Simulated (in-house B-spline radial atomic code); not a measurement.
The U⁴⁶⁺ ion; electrons: [Kr] 4d10. The calculation used an in-house B-spline radial code at this level: Dirac-Hartree-Fock, average of configuration, Fermi nucleus, basis-set limit.

Wanted: the number of electrons inside radius r (solid) and the radial density 4πr²ρ (dashed).

The count levels off at 46 electrons. Half of them lie within 0.152 bohr, 90 % within 0.385 bohr and 99 % within 0.546 bohr. The radial density has minima at 0.018, 0.075 and 0.22 bohr, where the count stands at 2.1, 11.0 and 29.1; these part the shells that the density resolves.

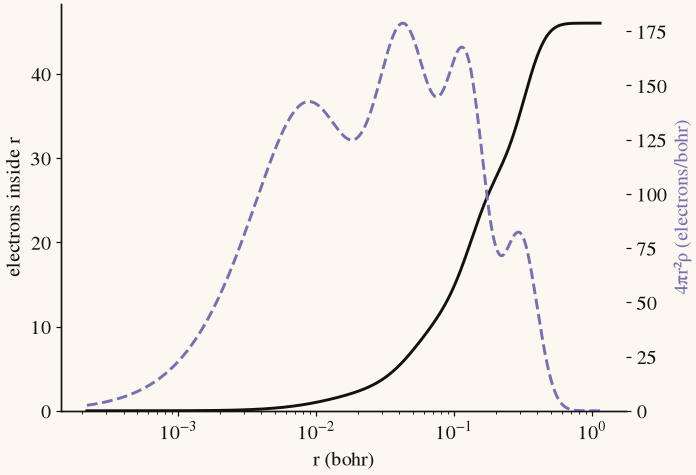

Time and hardware: a run of the calculation behind this took 0.58 s of wall time on one thread (processor not recorded).
